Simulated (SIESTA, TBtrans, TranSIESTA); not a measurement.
**Green-function transport: Ca(111) with the stacking steps -**

A study of how the conductance of Ca(111) with the stacking steps - changes with the level of theory. The current runs along the third cell vector; the first and last atoms are layers of the leads.

Method: PBE, numerical atomic orbitals (DZP), PseudoDojo norm-conserving files converted to PSML; other levels are named step by step, in the first sound run; inputs show where later runs differ, in SIESTA 5.4.2, TranSIESTA 5.4.2 and TBtrans 5.4.2.

## 1. The structure

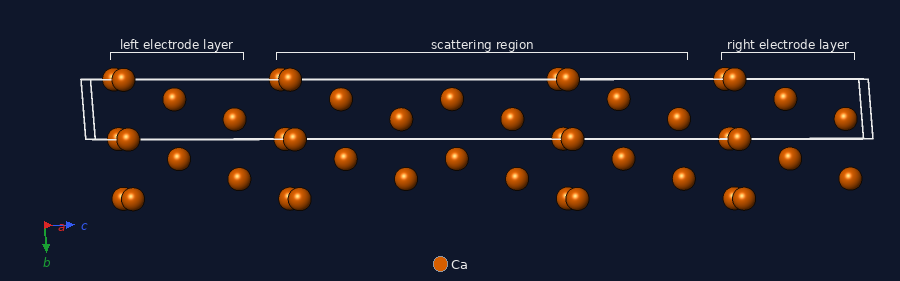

The cell as given, from the side, with the c axis across the page (calcium orange). 1×2×1 cells are drawn. Some periodic images of atoms are drawn too.

The cell holds 14 atoms: 14 Ca. Cell: a = 3.903 Å, b = 3.903 Å, c = 44.618 Å, α = 90.0°, β = 90.0°, γ = 60.0°. Regions: left electrode layer, 3 atoms (3 Ca); scattering region, 8 atoms (8 Ca); right electrode layer, 3 atoms (3 Ca). The structure's axis is c.

As a file:

```cif
data_structure
_symmetry_space_group_name_H-M 'P 1'
_symmetry_Int_Tables_number 1
_cell_length_a 3.9032
_cell_length_b 3.9032
_cell_length_c 44.6176
_cell_angle_alpha 90.000
_cell_angle_beta 90.000
_cell_angle_gamma 60.000
_cell_volume 588.69
loop_
_atom_site_label
_atom_site_type_symbol
_atom_site_fract_x
_atom_site_fract_y
_atom_site_fract_z
_atom_site_occupancy
Ca1 Ca 0.00000 0.00000 0.03571 1
Ca2 Ca 0.33333 0.33333 0.10714 1
Ca3 Ca 0.66667 0.66667 0.17857 1
Ca4 Ca 0.00000 0.00000 0.25000 1
Ca5 Ca 0.33333 0.33333 0.32143 1
Ca6 Ca 0.66667 0.66667 0.39286 1
Ca7 Ca 0.33333 0.33333 0.46429 1
Ca8 Ca 0.66667 0.66667 0.53571 1
Ca9 Ca 0.00000 0.00000 0.60714 1
Ca10 Ca 0.33333 0.33333 0.67857 1
Ca11 Ca 0.66667 0.66667 0.75000 1
Ca12 Ca 0.00000 0.00000 0.82143 1
Ca13 Ca 0.33333 0.33333 0.89286 1
Ca14 Ca 0.66667 0.66667 0.96429 1
```

## 2. One principal layer of the lead

The half-infinite leads enter through self-energies, which come from the Hamiltonian of one bulk principal layer. This run also gives the lead's Fermi level, to which the junction is matched.

Input file ELEC.fdf:

```
SystemLabel ELEC
NumberOfAtoms 3
NumberOfSpecies 1
%block ChemicalSpeciesLabel
  1 20 Ca
%endblock ChemicalSpeciesLabel
LatticeConstant 1.0 Ang
%block LatticeVectors
  3.903229 0.000000 0.000000
  1.951615 3.380296 0.000000
  0.000000 0.000000 9.560920
%endblock LatticeVectors
AtomicCoordinatesFormat Ang
%block AtomicCoordinatesAndAtomicSpecies
  0.000000 0.000000 1.593487 1
  1.951615 1.126765 4.780460 1
  3.903229 2.253531 7.967434 1
%endblock AtomicCoordinatesAndAtomicSpecies
XC.Functional GGA
XC.Authors PBE
PAO.BasisSize DZP
PAO.EnergyShift 0.01 Ry
PAO.SplitNorm 0.15
Mesh.Cutoff 300 Ry
ElectronicTemperature 300 K
Spin non-polarized
MaxSCFIterations 200
SCF.MustConverge true
SCF.DM.Tolerance 0.0001
SCF.H.Tolerance 0.001 eV
SCF.Mixer.Method Pulay
SCF.Mixer.Weight 0.05
SCF.Mixer.History 10
WriteMullikenPop 1
%block kgrid.MonkhorstPack
  8 0 0 0.0
  0 8 0 0.0
  0 0 10 0.0
%endblock kgrid.MonkhorstPack
Diag.ParallelOverK true
TS.HS.Save true
TS.DE.Save true
```

Started as:

```sh
> OMP_NUM_THREADS=1 mpirun -n 4 siesta ELEC.fdf > dzp.lead.out
```

Output:

```text
[set-up: chosen lines alone; mixer, timer, moment and ruler lines and repeats of a warning are left out throughout]
                           *  WELCOME TO SIESTA  *
reinit: Reading from file ELEC.fdf
reinit: System Label: ELEC
Semicore shell(s) with  8 electrons included in the valence for Ca
%block PAO.Basis                 # Define Basis set
# WARNING: This information might be incomplete!
Ca                    4                    # Species label, number of l-shells
 n=3   0   1                         # n, l, Nzeta
   3.189
   1.000
 n=4   0   2                         # n, l, Nzeta
   8.412      6.393
   1.000      1.000
 n=3   1   1                         # n, l, Nzeta
   3.626
   1.000
 n=4   1   1                         # n, l, Nzeta
   8.412
   1.000
%endblock PAO.Basis
siesta: System type = bulk
initatomlists: Number of atoms, orbitals, and projectors:      3    27    54
redata: Spin configuration                          = none
redata: Mesh Cutoff                                 =   300.0000 Ry
redata: Max. number of SCF Iter                     =      200
Total number of electrons:    30.000000
siesta: k-grid: Number of k-points = 360
Attempting to read DM from file... Failed...
InitMesh: MESH = 36 x 36 x 100 = 129600
InitMesh: Mesh cutoff (required, used) =   300.000   302.345 Ry
[...]
iscf     Eharris(eV)        E_KS(eV)     FreeEng(eV)     dDmax    Ef(eV) dHmax(eV)
   scf:    1    -3149.948983    -3156.139180    -3156.144256  0.453976 -3.015260  2.284363
   scf:    2    -3156.177379    -3156.158341    -3156.163428  0.010635 -3.021040  2.142447
   scf:    3    -3156.401813    -3156.292392    -3156.297595  0.144338 -3.104606  0.026425
   scf:    4    -3156.287525    -3156.290177    -3156.295389  0.018648 -3.119076  0.280747
   scf:    5    -3156.294271    -3156.292403    -3156.297604  0.016437 -3.110734  0.015495
   scf:    6    -3156.292416    -3156.292410    -3156.297611  0.000825 -3.110572  0.002522
mix: Pulay -- inversion failed, > SVD [rank/size] 3 / 5
   scf:    7    -3156.292410    -3156.292410    -3156.297611  0.000156 -3.110487  0.000029
   scf:    8    -3156.292410    -3156.292410    -3156.297611  0.000001 -3.110486  0.000026
SCF Convergence by DM+H criterion
max |DM_out - DM_in|         :     0.0000007185
max |H_out - H_in|      (eV) :     0.0000261076
SCF cycle converged after 8 iterations
[...]
siesta: E_KS(eV) =            -3156.2924
[...]
Max    0.000479    constrained
[...]
siesta: Final energy (eV):
siesta:  Band Struct. =    -806.712752
siesta:       Kinetic =    1058.421541
siesta:       Hartree =     788.598044
siesta:         Edftu =       0.000000
siesta:       Eso     =       0.000000
siesta:    Ext. field =       0.000000
siesta:         Exch. =    -551.104997
siesta:         Corr. =     -40.062578
siesta:     Bulk bias =       0.000000
siesta:   Exch.-corr. =    -591.167575
siesta:  Ion-electron =   -2885.791706
siesta:       Ion-ion =   -1526.352713
siesta:       Ekinion =       0.000000
siesta: D3 dispersion =       0.000000
siesta:         Total =   -3156.292410
siesta:         Fermi =      -3.110486
[...]
WARNING: BASIS_ENTHALPY and BASIS_HARRIS_ENTHALPY files are deprecated. They will be removed in future releases.
[...]
Mulliken Atomic Populations:
Atom #   charge [q] valence [e]  Species
     1     0.000008    9.999992  Ca
     2    -0.000016   10.000016  Ca
     3     0.000008    9.999992  Ca
--------------------
 Total     0.000000
[...]
Job completed
Job completed
```

Elapsed: 2.2 s, on 4 MPI ranks of Arm Neoverse V2, shared host; peak memory 0.66 GiB.

This step gave:

| Property | Result |
| --- | --- |
| free energy | -3156.2976 eV |
| Fermi energy | -3.110 eV |
| orbitals | 27 |
| largest coupling past the next principal layer | 0 eV |

SIESTA lists orbital radii in bohr. The longest on the lead's atoms, 8.41 bohr, is 4.45 Å, so two such orbitals overlap up to 8.90 Å; the nearest atoms of layers two apart are 12.95 Å apart. The projectors of the pseudopotentials let the Hamiltonian reach a little farther than the overlap.

The open system couples each principal layer to its neighbours alone. The stored Hamiltonian has no element past the next layer.

## 3. The junction at zero bias, case PBE, DZP

This step: PBE, numerical atomic orbitals (DZP), PseudoDojo norm-conserving files converted to PSML; open system by non-equilibrium Green functions (TranSIESTA 5.4.2).

Now the junction itself. A periodic cycle gives a start, then the density is found from Green functions with open boundaries, summed on a complex contour that starts below the deepest valence shell.

Input file DEV.fdf:

```
SystemLabel DEV
NumberOfAtoms 14
NumberOfSpecies 1
%block ChemicalSpeciesLabel
  1 20 Ca
%endblock ChemicalSpeciesLabel
LatticeConstant 1.0 Ang
%block LatticeVectors
  3.903229 0.000000 0.000000
  1.951615 3.380296 0.000000
  0.000000 0.000000 44.617629
%endblock LatticeVectors
AtomicCoordinatesFormat Ang
%block AtomicCoordinatesAndAtomicSpecies
  0.000000 0.000000 1.593487 1
  1.951615 1.126765 4.780460 1
  3.903229 2.253531 7.967434 1
  0.000000 0.000000 11.154407 1
  1.951615 1.126765 14.341381 1
  3.903229 2.253531 17.528354 1
  1.951615 1.126765 20.715328 1
  3.903229 2.253531 23.902301 1
  0.000000 0.000000 27.089275 1
  1.951615 1.126765 30.276248 1
  3.903229 2.253531 33.463222 1
  0.000000 0.000000 36.650195 1
  1.951615 1.126765 39.837169 1
  3.903229 2.253531 43.024142 1
%endblock AtomicCoordinatesAndAtomicSpecies
XC.Functional GGA
XC.Authors PBE
PAO.BasisSize DZP
PAO.EnergyShift 0.01 Ry
PAO.SplitNorm 0.15
Mesh.Cutoff 300 Ry
ElectronicTemperature 300 K
Spin non-polarized
MaxSCFIterations 200
SCF.MustConverge true
SCF.DM.Tolerance 0.002
SCF.H.Tolerance 0.03 eV
TS.SCF.DM.Tolerance 0.0001
TS.SCF.H.Tolerance 2.205e-04 Ry
SCF.Mixer.Method Pulay
SCF.Mixer.Weight 0.05
SCF.Mixer.History 10
WriteMullikenPop 1
%block kgrid.MonkhorstPack
  8 0 0 0.0
  0 8 0 0.0
  0 0 2 0.0
%endblock kgrid.MonkhorstPack
%block TS.Elecs
  Left
  Right
%endblock TS.Elecs
%block TS.Elec.Left
  HS ELEC.TSHS
  DM-init bulk
  chemical-potential Left
  semi-inf-direction -A3
  electrode-position 1
  bulk true
  Eta 0.0001 eV
  Out-of-core true
  tbt.Out-of-core false
%endblock TS.Elec.Left
%block TS.Elec.Right
  HS ELEC.TSHS
  DM-init bulk
  chemical-potential Right
  semi-inf-direction +A3
  electrode-position end -1
  bulk true
  Eta 0.0001 eV
  Out-of-core true
  tbt.Out-of-core false
%endblock TS.Elec.Right
%block TS.ChemPots
  Left
  Right
%endblock TS.ChemPots
%block TS.ChemPot.Left
  mu V/2
  contour.eq
    begin
      C-Left
      T-Left
    end
%endblock TS.ChemPot.Left
%block TS.Contour.C-Left
  part circle
  from -70.0 eV + V/2 to -10 kT + V/2
  points 40
  method g-legendre
%endblock TS.Contour.C-Left
%block TS.Contour.T-Left
  part tail
  from prev to inf
  points 10
  method g-fermi
%endblock TS.Contour.T-Left
%block TS.ChemPot.Right
  mu -V/2
  contour.eq
    begin
      C-Right
      T-Right
    end
%endblock TS.ChemPot.Right
%block TS.Contour.C-Right
  part circle
  from -70.0 eV - V/2 to -10 kT - V/2
  points 40
  method g-legendre
%endblock TS.Contour.C-Right
%block TS.Contour.T-Right
  part tail
  from prev to inf
  points 10
  method g-fermi
%endblock TS.Contour.T-Right
TS.Elecs.Neglect.Principal true
TS.Contours.Eq.Pole 2.5 eV
%block TS.Contours.nEq
  neq
%endblock TS.Contours.nEq
%block TS.Contour.nEq.neq
  part line
  from -|V|/2 - 5 kT to |V|/2 + 5 kT
  delta 0.02 eV
  method mid-rule
%endblock TS.Contour.nEq.neq
Diag.ParallelOverK true
SaveElectrostaticPotential true
DM.UseSaveDM true
SolutionMethod transiesta
TS.Voltage 0 eV
TS.SCF.dQ.Converge false
TS.Contours.nEq.Eta 0.005 eV
```

Started as:

```sh
> OMP_NUM_THREADS=1 mpirun -n 4 siesta DEV.fdf > dzp.scf0.out
```

Output:

```text
[set-up: chosen lines alone; mixer, timer, moment and ruler lines and repeats of a warning are left out throughout]
                           *  WELCOME TO SIESTA  *
reinit: Reading from file DEV.fdf
reinit: System Label: DEV
Semicore shell(s) with  8 electrons included in the valence for Ca
# WARNING: This information might be incomplete!
siesta: System type = bulk
initatomlists: Number of atoms, orbitals, and projectors:     14   126   252
redata: Spin configuration                          = none
redata: Mesh Cutoff                                 =   300.0000 Ry
redata: Max. number of SCF Iter                     =      200
Total number of electrons:   140.000000
siesta: k-grid: Number of k-points = 77
Electrode: Left has very few k-points in the semi-infinite direction, at least 20 is recommended.
ts: Voltage                                         =    0.0000 Volts
ts: Electronic temperature                          =  300.000000 K
ts: Solution method                                 =    BTD
ts:           >> Electrodes <<
ts: >> Left
ts:   Semi-infinite direction for electrode         = negative wrt. E3
ts:   Chemical shift                                =    0.000000 eV
ts:   Electronic temperature                        =  300.000000 K
ts:   Bulk H, S in electrode region                 =    T
ts: >> Right
ts:   Semi-infinite direction for electrode         = positive wrt. E3
ts:   Chemical shift                                =    0.000000 eV
ts:   Electronic temperature                        =  300.000000 K
ts:   Bulk H, S in electrode region                 =    T
ts:            >> Residual contour <<
ts:    Number of poles                              =   16
ts:          >> Equilibrium contour <<
 Left principal cell is perfect!
 Right principal cell is perfect!
Attempting to read DM, EDM from TSDE file... Failed...
Attempting to read DM from file... Failed...
transiesta: Initialization run using siesta
InitMesh: MESH = 36 x 36 x 480 = 622080
InitMesh: Mesh cutoff (required, used) =   300.000   313.471 Ry
[...]
iscf     Eharris(eV)        E_KS(eV)     FreeEng(eV)     dDmax    Ef(eV) dHmax(eV)
   scf:    1   -14699.791182   -14728.663859   -14728.680072  0.457885 -3.011899  3.937298
   scf:    2   -14728.216349   -14728.571976   -14728.588047  0.035628 -3.062267  5.927610
   scf:    3   -14727.881361   -14728.598491   -14728.614713  0.051062 -3.023908  8.864951
   scf:    4   -14728.788437   -14728.696717   -14728.712798  0.023342 -3.072559  9.210793
   scf:    5   -14729.767613   -14729.385307   -14729.400443  0.142121 -3.431094  0.150140
   scf:    6   -14729.387709   -14729.386948   -14729.402030  0.010946 -3.453956  0.123353
   scf:    7   -14729.387082   -14729.387039   -14729.402132  0.002337 -3.454299  0.113952
   scf:    8   -14729.386955   -14729.387008   -14729.402099  0.001082 -3.459003  0.098200
   scf:    9   -14729.386243   -14729.386699   -14729.401793  0.003043 -3.473985  0.109749
   scf:   10   -14729.385550   -14729.386512   -14729.401671  0.008133 -3.459687  0.179650
   scf:   11   -14729.386460   -14729.386843   -14729.401964  0.007760 -3.482203  0.112877
   scf:   12   -14729.387203   -14729.387080   -14729.402216  0.002677 -3.476034  0.014643
   scf:   13   -14729.387090   -14729.387087   -14729.402228  0.000618 -3.475238  0.000723
SCF Convergence by DM+H criterion
max |DM_out - DM_in|         :     0.0006179191
max |H_out - H_in|      (eV) :     0.0007233390
SCF cycle converged after 13 iterations
[...]
*  WELCOME TO TRANSIESTA  *
[...]
transiesta: Initializing bulk DM in electrodes.
[...]
transiesta: Charge distribution, target =    140.00000
Total charge                  [Q]  :    139.99723
Device                        [D]  :     79.77961
Left                          [E1] :    29.77699
Left                 / device [C1] :     0.22149
Right                         [E2] :    29.77699
Right                / device [C2] :     0.21914
Other                         [O]  :      0.22301
Excess charge                [dQ]  : -2.77165E-03
ts-q:         D        E1        C1        E2        C2         dQ
ts-q:    79.745    29.777     0.225    29.777     0.227 -0.266E-01
[...]
iscf     Eharris(eV)        E_KS(eV)     FreeEng(eV)     dDmax    Ef(eV) dHmax(eV)
ts-scf:    1   -17388.506628   -17388.560204   -17388.560204  0.010891 -3.475238  1.140874
ts-q:    79.971    29.777     0.251    29.777     0.243  0.242E+00
ts-scf:    2   -17389.147865   -17389.420390   -17389.420390  0.053705 -3.475238  6.840416
ts-q:    79.778    29.777     0.222    29.777     0.222 -0.117E-02
ts-scf:    3   -17387.558283   -17388.605761   -17388.605761  0.044534 -3.475238  0.410107
ts-q:    79.776    29.777     0.225    29.777     0.224  0.202E-02
ts-scf:    4   -17388.684337   -17388.645076   -17388.645076  0.002649 -3.475238  0.072599
ts-q:    79.776    29.777     0.225    29.777     0.225  0.212E-02
ts-scf:    5   -17388.646050   -17388.645616   -17388.645616  0.000568 -3.475238  0.043736
ts-q:    79.775    29.777     0.224    29.777     0.224  0.887E-03
ts-scf:    6   -17388.626868   -17388.636482   -17388.636482  0.000501 -3.475238  0.005422
ts-q:    79.776    29.777     0.224    29.777     0.224  0.835E-03
ts-scf:    7   -17388.632285   -17388.634394   -17388.634394  0.000231 -3.475238  0.006492
ts-q:    79.776    29.777     0.224    29.777     0.224  0.696E-03
ts-scf:    8   -17388.628875   -17388.631660   -17388.631660  0.000285 -3.475238  0.003255
ts-q:    79.776    29.777     0.224    29.777     0.223  0.364E-03
ts-scf:    9   -17388.625665   -17388.628725   -17388.628725  0.000198 -3.475238  0.005913
ts-q:    79.777    29.777     0.224    29.777     0.223  0.980E-03
ts-scf:   10   -17388.634679   -17388.631590   -17388.631590  0.000112 -3.475238  0.008949
ts-q:    79.776    29.777     0.224    29.777     0.223 -0.407E-03
ts-scf:   11   -17388.617902   -17388.625016   -17388.625016  0.000269 -3.475238  0.022230
ts-q:    79.776    29.777     0.224    29.777     0.223  0.625E-03
ts-scf:   12   -17388.635242   -17388.629938   -17388.629938  0.000208 -3.475238  0.001108
ts-q:    79.776    29.777     0.224    29.777     0.223  0.591E-03
ts-scf:   13   -17388.629640   -17388.629795   -17388.629795  0.000007 -3.475238  0.000376
SCF Convergence by DM+H criterion
max |DM_out - DM_in|         :     0.0000070648
max |H_out - H_in|      (eV) :     0.0003755719
     Q(TS) - Q(dev)          :     0.0005909032
SCF cycle converged after 13 iterations
[...]
siesta: E_KS(eV) =           -14729.3982
[...]
Max    0.017946    constrained
[...]
Max    0.017236    constrained
[...]
transiesta: Charge distribution, target =    140.00000
Total charge                  [Q]  :    140.00059
Device                        [D]  :     79.77621
Left                          [E1] :    29.77699
Left                 / device [C1] :     0.22402
Right                         [E2] :    29.77699
Right                / device [C2] :     0.22337
Other                         [O]  :      0.22301
Excess charge                [dQ]  :  5.90903E-04
[...]
siesta: Final energy (eV):
siesta:  Band Struct. =   -3816.734504
siesta:       Kinetic =    4939.417473
siesta:       Hartree =    3628.138295
siesta:         Edftu =       0.000000
siesta:       Eso     =       0.000000
siesta:    Ext. field =       0.000000
siesta:         Exch. =   -2571.844137
siesta:         Corr. =    -186.960482
siesta:     Bulk bias =       0.000000
siesta:   Exch.-corr. =   -2758.804619
siesta:  Ion-electron =  -13415.217380
siesta:       Ion-ion =   -7122.931952
siesta:       Ekinion =       0.000000
siesta: D3 dispersion =       0.000000
siesta:         Total =  -14729.398183
ts:         E-dN  =       0.000000
ts:     Band Stru =   -2179.008426
ts:       Kinetic =    2823.780233
ts:      Ion-elec =  -13958.811752
ts:         Total =  -17388.629795
siesta:         Fermi =      -3.475238
[...]
WARNING: BASIS_ENTHALPY and BASIS_HARRIS_ENTHALPY files are deprecated. They will be removed in future releases.
[...]
Mulliken Atomic Populations:
Atom #   charge [q] valence [e]  Species
     1     0.000008    9.999992  Ca
     2    -0.000124   10.000124  Ca
     3    -0.000391   10.000391  Ca
     4     0.002820    9.997180  Ca
     5     0.003738    9.996262  Ca
     6    -0.006343   10.006343  Ca
     7    -0.006304   10.006304  Ca
     8     0.003750    9.996250  Ca
     9     0.002611    9.997389  Ca
    10     0.000293    9.999707  Ca
    11    -0.000473   10.000473  Ca
    12    -0.000062   10.000062  Ca
    13    -0.000123   10.000123  Ca
    14     0.000008    9.999992  Ca
--------------------
 Total    -0.000591
[...]
Job completed
Job completed
```

The job ended after 19 s (4 MPI ranks; peak memory 0.83 GiB).

This step gave:

```
orbitals                         : 126
excess charge of the open region : 5.91e-4 e
```

The open region is not held to a fixed charge; it ends 5.9e-4 electron over neutrality, which is small.

(Part 1 of 4 ends here.)

[Logs are printed without paths, hosts, clocks, repeated set-up lines and the standing remarks that a program may print on its own settings, such as how far it seeks lower states.]

[Hosts, paths, dates, database ids (printed as entryN), source tags and the programs' standing remarks are cut or masked in the printed files.]

[The hand estimate by Mott's formula is printed only where it lies within 25 % of the full integral.]
